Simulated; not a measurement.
# TePtS monolayer, Janus: phonons and vibrational spectra

Aim: the phonons of TePtS monolayer, Janus at a cell relaxed beforehand at this level. After the zone centre comes a 6×6×1 q mesh on a 12×12×1 k mesh.

Method: DFT LDA, scalar-relativistic, plane waves, PAW; PAW set soft_1.

## 1. Set-up

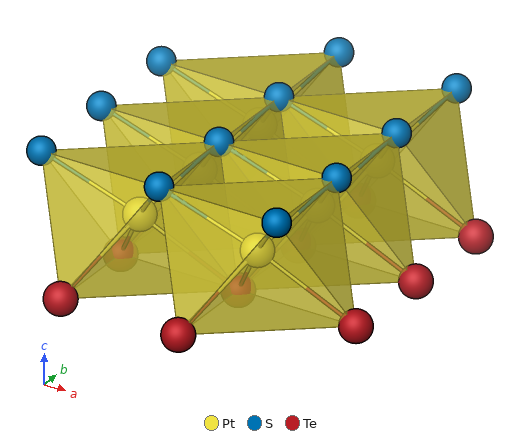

Start, viewed slightly off an axis; platinum yellow, sulfur blue, tellurium red. 1×2×1 cells are drawn. Some periodic images of atoms are drawn too.

The cell holds 3 atoms: 1 Pt, 1 S and 1 Te. Cell: a = 3.732 Å, b = 3.732 Å, c = 30.000 Å, α = 90.0°, β = 90.0°, γ = 120.0°. Vacuum lies along c.

Coordinates:

```cif
data_structure
_symmetry_space_group_name_H-M 'P 1'
_symmetry_Int_Tables_number 1
_cell_length_a 3.7318
_cell_length_b 3.7318
_cell_length_c 30.0000
_cell_angle_alpha 90.000
_cell_angle_beta 90.000
_cell_angle_gamma 120.000
_cell_volume 361.82
loop_
_atom_site_label
_atom_site_type_symbol
_atom_site_fract_x
_atom_site_fract_y
_atom_site_fract_z
_atom_site_occupancy
Pt1 Pt 0.00000 0.00000 0.33513 1
S2 S 0.33333 0.66667 0.37401 1
Te3 Te 0.66667 0.33333 0.28753 1
```

## 2. Linear response at the zone centre

The cell comes from relaxations at this level that are not shown. The zone centre comes first: it holds the modes that light can see, as far as symmetry allows. The response to a homogeneous field gives the Born charges and the dielectric tensor, and its change with displacement the Raman tensors.

File input.yaml:

```yaml
crystal:
  lattice:
    - [3.7318271208, 0.0, 0.0]
    - [-1.8659135604, 3.2318570891, 0.0]
    - [0.0, 0.0, 30.0]
  atoms:
    - { symbol: Pt, position: [0.0, 0.0, 0.3351291675] }
    - { symbol: S, position: [0.3333333333, 0.6666666667, 0.3740054571] }
    - { symbol: Te, position: [0.6666666667, 0.3333333333, 0.287532042] }
  periodic: [true, true, false]
kpoints:
  mp_grid: { grid: [12, 12, 1] }
hamiltonian:
  xc: lda
  pseudopotentials: { kind: paw, paw: { folder: soft_1 }, xc_functional: pbe }
scf:
  occupations: { method: fixed }
output:
  eigenvalues: true
phonons:
  method: dfpt
  dielectric: true
  raman: true
```

Launch:

```bash
dft run input.yaml --threads 4 --pin off --max-ram 16384MiB --backend cpu --events-out ev --progress --plain --runs-dir out
```

Numbers of over 12 decimals in the logs are rounded to 6 here.

Log:

```text
Warning: phonons.dielectric: true without phonons.rigid_motions: the static dielectric tensor ε⁰ will be withheld (ε∞, Z* and the rows of modes are given); for a crystal or a slab, whose only rigid motions are the translations, set phonons.rigid_motions: translations
Engine: dft, aarch64-unknown-linux-gnu
Pseudopotentials: kind: paw
Pseudopotential: Pt, paw, valence charge 18, recommended cutoff 420 eV (normal), soft_1/Pt.paw
Pseudopotential: S, paw, valence charge 6, recommended cutoff 420 eV (normal), soft_1/S.paw
Pseudopotential: Te, paw, valence charge 16, recommended cutoff 420 eV (normal), soft_1/Te.paw
Functional definition: SPW92
  exchange = slater_x
  correlation = pw_c
Crystal: 3 atoms, lattice volume = 361.822 Å³
Basis set: ecut = 420 eV, 7109 PW (Γ), exchange–correlation on 50×50×432 points (8 copies of the dense FFT grid, shifted against one another)
Bands: 24, of which v1, the nominal top of the filled ones, is band 20 counted from 1 (19 counted from 0)
Symmetry: 6 space group operations
k-points: 43 of 144 (irreducible under 2 space group operations, time reversal used)
Non-local potential: Pt, projectors of the file, l = 0: 3, l = 1: 2, l = 2: 2, l = 3: 1
Non-local potential: S, projectors of the file, l = 0: 2, l = 1: 2, l = 2: 1
Non-local potential: Te, projectors of the file, l = 0: 2, l = 1: 2, l = 2: 2, l = 3: 1
PAW form: soft (Blöchl's): semilocal exchange-correlation on the pseudo side does not see the compensation charge
PAW frozen core: Pt, regenerated for the run's functional, and the local potential with it (the file was generated under x = pbe(κ = 0.804, μ = 0.219515), c = pbe(β = 0.066725))
PAW frozen core: S, regenerated for the run's functional, and the local potential with it (the file was generated under x = pbe(κ = 0.804, μ = 0.219515), c = pbe(β = 0.066725))
PAW frozen core: Te, regenerated for the run's functional, and the local potential with it (the file was generated under x = pbe(κ = 0.804, μ = 0.219515), c = pbe(β = 0.066725))
PAW one-centre angular grid: Pt, 590 points (default); XC on 64 Gauss nodes
PAW one-centre angular grid: S, 110 points (default); XC on 64 Gauss nodes
PAW one-centre angular grid: Te, 590 points (default); XC on 64 Gauss nodes
Initial density: superposition of atomic densities (neutral atoms: chi_scale 0, normalization atom)
Initial wavefunctions: pseudopotential atomic-orbital guess
Functional: x = slater, c = lda
SCF iter   1: F=—  HF=-19944.823707 eV  |F-HF|=—  |Δ(HF+E_count)|=         —  Δρ=3.26e-2  dr2=5.31e0  ethr=3.10e-3  ⟨swp⟩=7.8  Hψ=5928  notcnv=0  defer=85
preconditioner: auto → Resta (q_TF=auto, 1.890 Å⁻¹)  ε∞=2.1  [insulator: Δε(μ)=1.447 eV  Ē_g=8.653 eV  n_scr=18 (ndim 8)  ℏωp=9.2 eV  f_vac=0.779  ε∞_Penn≈2.1  vacuum switching on, ρ_ref=5.4e-3 e/Å³]
SCF iter   2: F=—  HF=-19944.676589 eV  |F-HF|=—  |Δ(HF+E_count)|=   1.47e-1  Δρ=2.34e-2  dr2=8.58e0  ethr=3.10e-3  ⟨swp⟩=5.4  Hψ=3215  notcnv=0  defer=86
SCF iter   3: F=—  HF=-19943.923429 eV  |F-HF|=—  |Δ(HF+E_count)|=   7.53e-1  Δρ=9.63e-3  dr2=1.42e0  ethr=3.10e-3  ⟨swp⟩=5.3  Hψ=2571  notcnv=0  defer=86
SCF iter   4: F=—  HF=-19943.795025 eV  |F-HF|=—  |Δ(HF+E_count)|=   1.28e-1  Δρ=7.12e-3  dr2=1.09e-1  ethr=3.10e-3  ⟨swp⟩=3.2  Hψ=1632  notcnv=0  defer=83
SCF iter   5: F=—  HF=-19943.788684 eV  |F-HF|=—  |Δ(HF+E_count)|=   6.34e-3  Δρ=1.84e-3  dr2=1.41e-1  ethr=2.73e-4  ⟨swp⟩=4.6  Hψ=2217  notcnv=0  defer=86
SCF iter   6: F=—  HF=-19943.776862 eV  |F-HF|=—  |Δ(HF+E_count)|=   1.18e-2  Δρ=3.92e-4  dr2=3.25e-3  ethr=2.73e-4  ⟨swp⟩=3.2  Hψ=1301  notcnv=0  defer=86
SCF iter   7: F=—  HF=-19943.777720 eV  |F-HF|=—  |Δ(HF+E_count)|=   8.58e-4  Δρ=2.59e-4  dr2=2.63e-4  ethr=8.13e-6  ⟨swp⟩=3.5  Hψ=2514  notcnv=0  defer=86
SCF iter   8: F=—  HF=-19943.777768 eV  |F-HF|=—  |Δ(HF+E_count)|=   4.75e-5  Δρ=2.28e-4  dr2=1.25e-3  ethr=6.56e-7  ⟨swp⟩=3.2  Hψ=2367  notcnv=0  defer=86
SCF iter   9: F=—  HF=-19943.777651 eV  |F-HF|=—  |Δ(HF+E_count)|=   1.16e-4  Δρ=4.98e-5  dr2=2.52e-5  ethr=6.56e-7  ⟨swp⟩=2.6  Hψ=1446  notcnv=0  defer=86
SCF iter  10: F=—  HF=-19943.777647 eV  |F-HF|=—  |Δ(HF+E_count)|=   4.70e-6  Δρ=6.06e-6  dr2=2.31e-7  ethr=6.31e-8  ⟨swp⟩=2.9  Hψ=1980  notcnv=0  defer=86
[...]
SCF iter  13: F=—  HF=-19943.777750 eV  |F-HF|=—  |Δ(HF+E_count)|=   5.22e-9  Δρ=4.34e-7  dr2=2.30e-9  ethr=8.73e-11  ⟨swp⟩=3.2  Hψ=1889  notcnv=0  defer=86
SCF iter  14: F=—  HF=-19943.777750 eV  |F-HF|=—  |Δ(HF+E_count)|=  7.28e-12  Δρ=1.02e-7  dr2=1.08e-10  ethr=5.76e-12  ⟨swp⟩=3.4  Hψ=2192  notcnv=0  defer=86
SCF iter  15: F=-19943.777750 eV  HF=-19943.777750 eV  |F-HF|=6.55e-11  |Δ(HF+E_count)|=  7.28e-11  Δρ=2.40e-8  dr2=3.09e-12  ethr=1.00e-12  ⟨swp⟩=24.4  Hψ=11703  notcnv=0
SCF 1 converged in 15 iterations: F = -19943.777750 eV  dr2 = 3.09e-12
  greatest PAW one-centre occupation: 1.000 electrons in one spin orbital (limit 2), on the Pt atom at site 0 (counted from 0), in its partial waves of l = 0
DFPT response loops at Γ: preconditioner auto → none (the input reference at scf.mixing.eps_inf says where Resta's filter doesn't serve); β = 0.50; Broyden in place of MSR1
── the response to a field inside a basis, on 16×16×2 k-points: an SCF that follows is theirs, and a resumed run solves both again ──
Bands: 21, of which v1, the nominal top of the filled ones, is band 20 counted from 1 (19 counted from 0)
k-points: 136 of 512 (irreducible under 2 space group operations, time reversal used)
Initial density: handed on by an earlier stage of this run
Initial wavefunctions: pseudopotential atomic-orbital guess (no wavefunctions were taken with the density)
Eigensolver: Dense (136 Hₖ)
SCF iter   1: F=—  HF=-19943.764764 eV  |F-HF|=—  |Δ(HF+E_count)|=         —  Δρ=8.29e-5  dr2=5.63e-6  ethr=1.00e-1
preconditioner: auto → Resta (q_TF=auto, 1.890 Å⁻¹)  ε∞=3.1  [insulator: Δε(μ)=0.845 eV  Ē_g=6.360 eV  n_scr=18 (ndim 8)  ℏωp=9.2 eV  f_vac=0.782  ε∞_Penn≈3.1  vacuum switching on, ρ_ref=2.9e-3 e/Å³]
SCF iter   2: F=—  HF=-19943.764765 eV  |F-HF|=—  |Δ(HF+E_count)|=   7.95e-7  Δρ=4.17e-5  dr2=1.49e-6  ethr=1.41e-8
SCF iter   3: F=—  HF=-19943.764766 eV  |F-HF|=—  |Δ(HF+E_count)|=   6.70e-7  Δρ=1.32e-5  dr2=1.81e-6  ethr=3.72e-9
SCF iter   4: F=—  HF=-19943.764765 eV  |F-HF|=—  |Δ(HF+E_count)|=   2.23e-7  Δρ=2.57e-6  dr2=1.13e-7  ethr=3.72e-9
SCF iter   5: F=—  HF=-19943.764765 eV  |F-HF|=—  |Δ(HF+E_count)|=   1.83e-9  Δρ=1.73e-6  dr2=2.87e-8  ethr=2.83e-10
SCF iter   6: F=—  HF=-19943.764765 eV  |F-HF|=—  |Δ(HF+E_count)|=  7.35e-10  Δρ=5.94e-7  dr2=2.38e-9  ethr=7.18e-11
SCF iter   7: F=-19943.764765 eV  HF=-19943.764765 eV  |F-HF|=8.73e-11  |Δ(HF+E_count)|=  6.40e-10  Δρ=1.07e-7  dr2=6.06e-11  ethr=5.95e-12
SCF 1 converged in 7 iterations: F = -19943.764765 eV  dr2 = 6.06e-11
DFPT response loops at Γ: mixed as the last ones told, above
DFPT response loops at Γ: mixed as the last ones told, above
SCF converged after 15 iterations
Free energy (F): -19943.777750 eV
Harris-Foulkes:  -19943.777750 eV  (|F-HF|=6.55e-11)
Internal energy: -19943.777750 eV  (E = F + TS)
E sigma→0 (E₀):  -19943.777750 eV
Fermi energy:    -5.709639 eV
--- Per-component energies (eV) ---
  E_band       = -1218.520105
  E_kinetic    = 877.145127
  E_local      = -79177.637107  (includes V_loc(G=0)·N_el)
  E_nonlocal   = 317.930490
  E_hartree    = 38977.296581
  E_xc         = -441.282786
  E_vxc        = -456.743838  (∫ρ·V_xc dr)
  E_paw        = -14303.114841  (= ΣΔE_a)
  E_vpaw       = -733.808915  (= ΣTr[D̂ρ^β])
  E_aug_tail   = 0.001186  (compensation charges beyond the density's cutoff)
  E_ewald      = 33804.587852
  E_core_change = 1.295748  (= ΣΔE_core)
  E_smearing   = -0.000000  (= −TS)
  E_closure    = 0.000000  (closes the sum)
  Σ components = -19943.777750   (vs F -19943.777750, Δ=0.00e0)
--- Band table (eV; the first three rows and the last of 43) ---
  k-point 0: bands = [... 16 lower, -7.5121, -6.2157, -5.7548, -5.7548, -2.6709 (-2.6709°), -2.6709 (-2.6709°), -1.7953, -0.6718]
  k-point 1: bands = [... 16 lower, -7.5918, -6.3187, -5.7733, -5.7671, -3.2545, -2.8209, -1.5790, -0.4489]
  k-point 2: bands = [... 16 lower, -7.9102, -6.4583, -5.9025, -5.7282, -4.2095, -3.0853, -1.1290, -0.1373]
  k-point 42: bands = [... 16 lower, -8.4599, -7.7811, -7.4689, -6.2991, -4.6991, -3.5447, -0.4620, 0.7712]
  ° read free of the cell's end (the report's vacuum.weakly_bound_levels)
--- Phonons (Γ-DFPT): 6 representative perturbations + reference, on 43 of 144 k-points (Σ response iterations 27) ---
  k mesh reduced under 2 symmetry operations, with k and −k counted as one. Each operation leaves every solved perturbation unchanged. A smaller set is not considered because the run solves the response to a homogeneous field
  ASR residual: 1.690e-5 → 0.000e0 eV/Å²; symmetrization residual: 2.203e-5 eV/Å²
  ASR residual per site (eV/Å²): 1.69e-5 1.29e-5 1.95e-6
  Γ frequencies (cm⁻¹): 0.00 0.00 0.00 176.88 176.88 187.88 263.40 263.40 301.01
  ε∞ (high-frequency dielectric tensor):
        4.903067     0.000000     0.000000
        0.000000     4.903067     0.000000
        0.000000     0.000000     1.165920
  α∞ (the layer's polarisability for a field applied outside it; Å, Gaussian; ε∞ is over the cell's 30.000 Å):
        9.317887     0.000000     0.000000
        0.000000     9.317887     0.000000
        0.000000     0.000000     0.396104
  ε⁰ (static dielectric tensor): not given — the deck does not say what the cell's rigid motions are, and on a molecule in a box or a wire the rigid rotations would enter the sum over the modes at Γ. For a crystal or a slab, whose only rigid motions are the translations, set phonons.rigid_motions: translations.
  Born effective charges Z* (e; rows j = field, columns β = displacement):
    site 0:
         2.07471    0.00000    0.00000
         0.00000    2.07471    0.00000
         0.00000    0.00000   -0.03669
    site 1:
        -2.02107   -0.00000   -0.00000
        -0.00000   -2.02107   -0.00000
        -0.00000   -0.00000    0.00531
    site 2:
        -0.05364   -0.00000   -0.00000
        -0.00000   -0.05364   -0.00000
        -0.00000   -0.00000    0.03138
  Z* charge neutrality: 7.487e-4 e pre-enforcement
  solved inside a basis spanned on kpoints, on 16×16×2 k-points: ε∞ is read to err by 2.1e-2, Z* by 2.0e-2 e (field_mesh: kpoints solves on kpoints); Z* is corrected for what the basis lacks
  Raman tensors (in the event stream and the table raman_tensors.tsv): an entry may err by 2.3e1 Å², one of the second-order susceptibility by 1.1e1 pm/V (basis, points and sum rule); their sum over the sites missed zero by 3.079e-3 Å² ahead of its enforcement
  optical modes at Γ without the LO–TO term, one row a degenerate level:
      ω (cm⁻¹)  modes    IR ((D/Å)²/amu)  static Raman (Å⁴/amu)  depolarisation
        176.88      2             0.0357              2207.0115           0.750
        187.88      1             0.0003              2744.3490           0.122
        263.40      2             6.8622               930.7057           0.750
        301.01      1             0.0001              7520.7648           0.128
```

Elapsed: 24 min, on 4 threads of Arm Neoverse N1, shared host; peak memory 3.4 GiB; 1.6 h of CPU time.

The column dr2 measures how far the density is from self-consistency, as an energy; F and HF (Harris–Foulkes) agree once it is small.

This step gave:

```yaml
gap_on_the_k_mesh: 0.8533 eV
sum_rule_residual_before_enforcement: 1.69e-5 eV/Å²
miss_of_the_charge_sum_rule: 7.49e-4 e
estimated_error_of_the_dielectric_tensor: 0.02088
estimated_error_of_the_born_charges: 0.02032 e
point_group: 3m
area_per_atom: 4.02 Å²
highest_optical_mode_at_the_zone_centre_no_lo_to_term: 301.0 cm⁻¹
lowest_optical_zone_centre_mode: 176.9 cm⁻¹
largest_born_charge_third_of_the_trace: 1.371 e
```

Without the LO-TO term. Patterns of degenerate modes are one choice out of their space. Modes at Γ, with each element's share of the kinetic energy:

```tsv
mode	frequency (cm⁻¹)	symmetry	Pt %	S %	Te %
1	0.0	acoustic	55	9	36
2	0.0	acoustic	55	9	36
3	0.0	acoustic	55	9	36
4	176.9	E	27	9	64
5	176.9	E	27	9	64
6	187.9	A1	33	3	64
7	263.4	E	18	82	0
8	263.4	E	18	82	0
9	301.0	A1	12	88	0
```

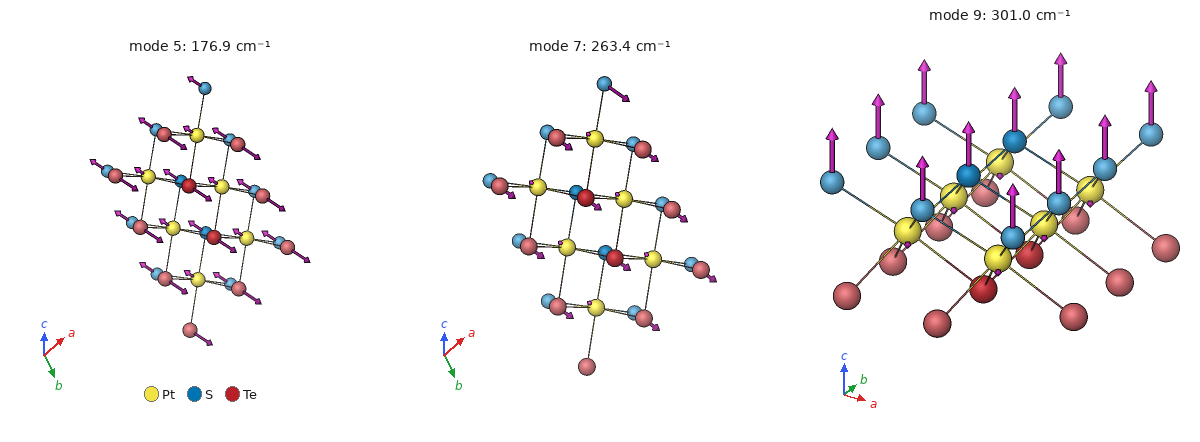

Displacement patterns of modes 5, 7 and 9 at Γ; arrows are exaggerated. 1×2×1 cells are drawn. Some periodic images of atoms are drawn too.

High-frequency dielectric tensor, averaged over the cell of height 30.0 Å or as lengthened by the program, vacuum included. Tensor:

```tsv
	x	y	z
x	4.903	0	0
y	0	4.903	0
z	0	0	1.166
```

Born charge (rows field, columns displacement) (e), principal values of the symmetric part by kind of site:

```tsv
atom	atoms with these values	low	middle	high	mean
Pt1	1	-0.04	2.07	2.07	1.37
S2	1	-2.02	-2.02	0.01	-1.35
Te3	1	-0.05	-0.05	0.03	-0.03
```

In full for Te3:

```
-0.05  0.00  0.00
 0.00 -0.05  0.00
 0.00  0.00  0.03
```

Transverse modes. Lines of the infrared spectrum (strongest = 100):

```tsv
position (cm⁻¹)	label	relative intensity
177	E	0.5
188	A1	0.0
263	E	100
301	A1	0.0
```

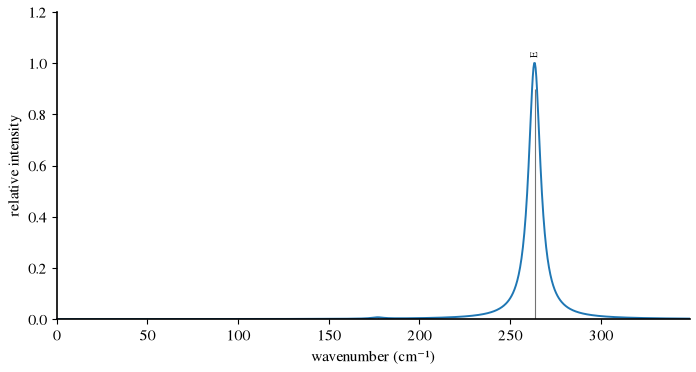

The infrared spectrum, broadened with Lorentzians of width 8 cm⁻¹; bars mark the lines.

Activity x (w_L - w)^4 (n + 1)/w, 532 nm, 300 K; the tensors are static ones, while 532 nm light lies above the computed direct gap, where resonance would change the heights. Lines of the Raman spectrum (strongest = 100):

```tsv
position (cm⁻¹)	label	relative intensity
177	E	69
188	A1	77
263	E	15
301	A1	100
```

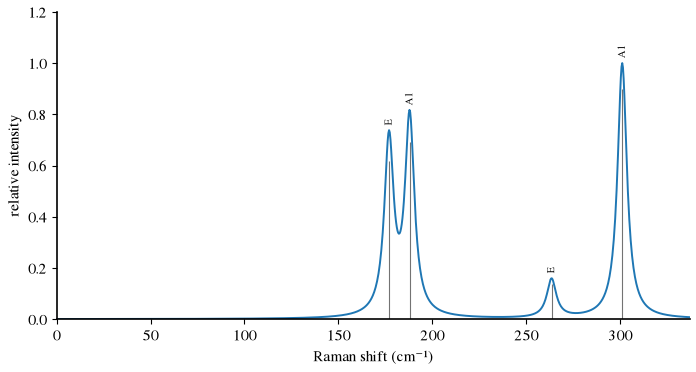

The Raman spectrum, broadened with Lorentzians of width 6 cm⁻¹; bars mark the lines.

Before it was imposed, the acoustic sum rule was missed by 1.7e-5 eV/Å² and the charge sum rule by 7.5e-4 e. Small misses are needed for a sound result but don't prove that mesh and cutoff are converged. The lowest optical mode is real, 177 cm⁻¹.

(Part 1 of 2 ends here.)

[Logs are printed without paths, hosts, clocks, repeated set-up lines and the standing remarks that a program may print on its own settings, such as how far it seeks lower states.]

[Hosts, paths, dates, database ids (printed as entryN), source tags and the programs' standing remarks are cut or masked in the printed files.]
